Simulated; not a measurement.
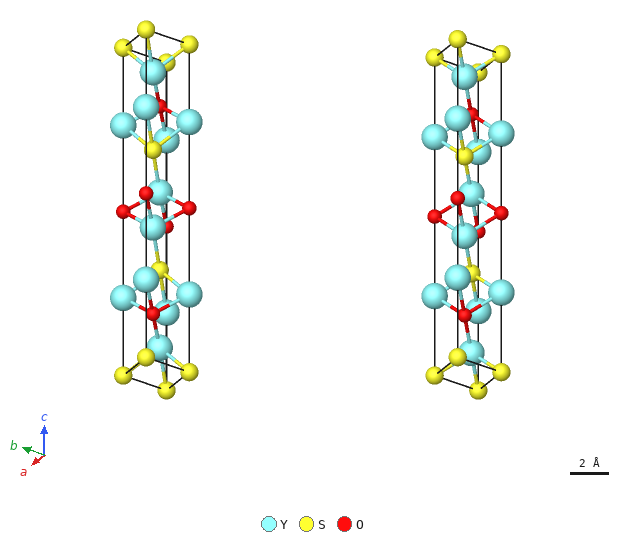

Two geometries of crystalline Y$_{2}$SO (a generated structure, set up in R-3m) (coarse preliminary run), drawn at one scale. One is the start of a relaxation, the other its converged end. A ball-and-stick model of the conventional cell (3 times the calculation's cell), seen from a free direction. Lengths and directions refer to the drawn axes.

These are results of an electronic-structure code, DFT PBE, scalar-relativistic, plane waves, PAW, not measurements. Set-up: plane-wave cutoff 420 eV; k-point mesh 6 × 6 × 6; occupations gaussian; smearing width 0.1 eV; no spin polarisation; cell and atoms relaxed; force threshold 0.05 eV/Å; at most 80 steps.

### Which geometry has the lower energy?

The left one is the relaxed one. Over 3 accepted moves (4 points after the start) the energy falls by 103 meV per atom. The largest force component goes from 1.8 to 0.026 eV/Å. Pressure: 2.95 GPa at the start and −0.27 GPa at the end. The SCF was repeated once at an unchanged geometry on a basis and grid sized afresh for the cell, which shifted the energy by 0.4 meV per atom at most. The largest moves relative to the cell, 0.24 Å, are those of Y atoms. O and S stay in place. The drawn cell changes as follows: a = b 3.660 → 3.625 Å (−1.0 %), c 17.932 → 18.481 Å (+3.1 %); the volume changes by +1.1 %. Some distances before and after: Y–Y 3.660 → 3.336 Å, S–Y 2.588 → 2.749 Å, O–Y 2.588 → 2.463 Å. Among the angles between lasting bonds that change: S–Y–O 180.0° → 171.4°, Y–S–Y 90.0° → 97.5°, S–Y–S 90.0° → 82.5°. The space group stays R-3m (No. 166). The run took of the order of 16 core-seconds on a shared host.
